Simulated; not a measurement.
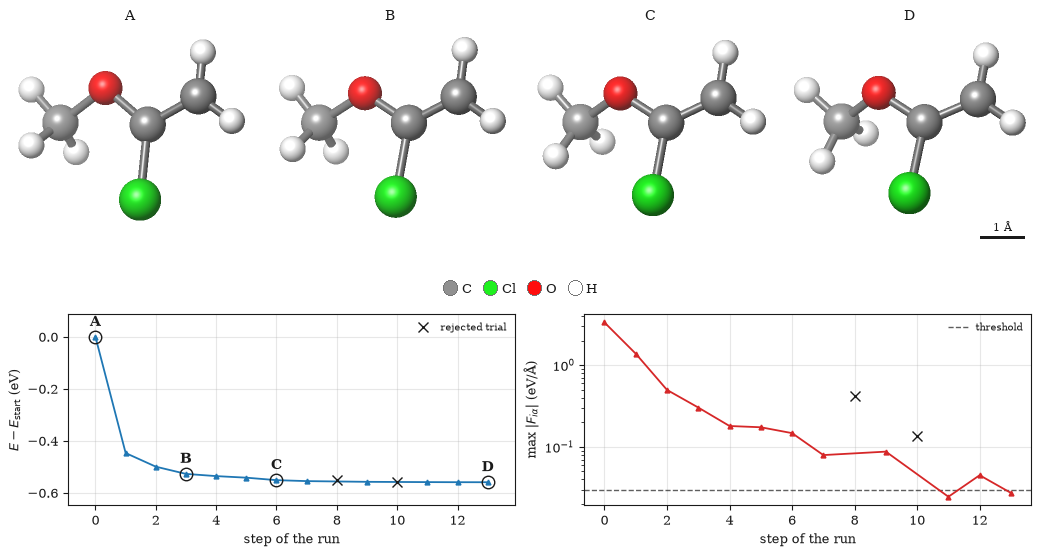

Frames of a relaxation of C3H5ClO (coarse preliminary run), marked on the history of the run. A ball-and-stick model, seen at a tilt.

The start comes from a force field.

Theory: RKS PBE-D4/def2-SVP.

Input
```yaml
crystal:
  periodic: [false, false, false]
  atoms:
    - {symbol: C, position_ang: [0.701900, -1.809800, -0.534800]}
    - {symbol: C, position_ang: [-0.077300, -0.722100, -0.142200]}
    - {symbol: Cl, position_ang: [-1.834500, -0.851700, -0.215400]}
    - {symbol: O, position_ang: [0.662000, 0.412800, 0.318600]}
    - {symbol: C, position_ang: [-0.202300, 1.568200, 0.440000]}
    - {symbol: H, position_ang: [1.736400, -1.708000, -0.517300]}
    - {symbol: H, position_ang: [0.221000, -2.673800, -0.908700]}
    - {symbol: H, position_ang: [0.498400, 2.413800, 0.736700]}
    - {symbol: H, position_ang: [-0.944500, 1.474300, 1.294000]}
    - {symbol: H, position_ang: [-0.678000, 1.845200, -0.467800]}
basis:
  gaussian: {orbitals: def2-SVP}
hamiltonian: {xc: pbe, dispersion: d4}
relax: {f_tol: 0.03, max_steps: 200}
```

Command:
```bash
dft run in.yaml --threads 4 --pin off --events-out ev --progress --plain --max-ram 10444MiB
```

> Describe the path.

The largest move after the best rigid fit is that of H9, 0.56 Å. By element the largest moves are H 0.56 Å, Cl 0.53 Å, O 0.34 Å, C 0.18 Å. Among the contacts that change: C2–O4 1.431 → 1.344 Å, C1–H6 1.040 → 1.099 Å, C5–H10 1.062 → 1.113 Å, C1–C2 1.394 → 1.345 Å. Among the angles between lasting bonds that change: Cl3–C2–O4 125.9° → 115.8°, C1–C2–O4 114.9° → 123.4°, C2–O4–C5 110.6° → 118.5°. Among other motions, groups turn about C2–O4 by about 35°. Over 11 accepted moves (13 points after the start) the energy falls by 0.558 eV. Largest force component: 3.3 eV/Å at the start, 0.027 eV/Å at the end. The line search rejected the trial steps at points 8, 10 of the run, counted from 0. Cost: 12 s on 4 threads of Arm Neoverse V2 (shared host). From step 0 to 3: Cl and O atoms move most (0.13 Å), energy −0.526 eV. From step 3 to 6: H10 moves most (0.28 Å), energy −0.024 eV. From step 6 to 13: H atoms move most (0.21 Å), energy −0.008 eV.
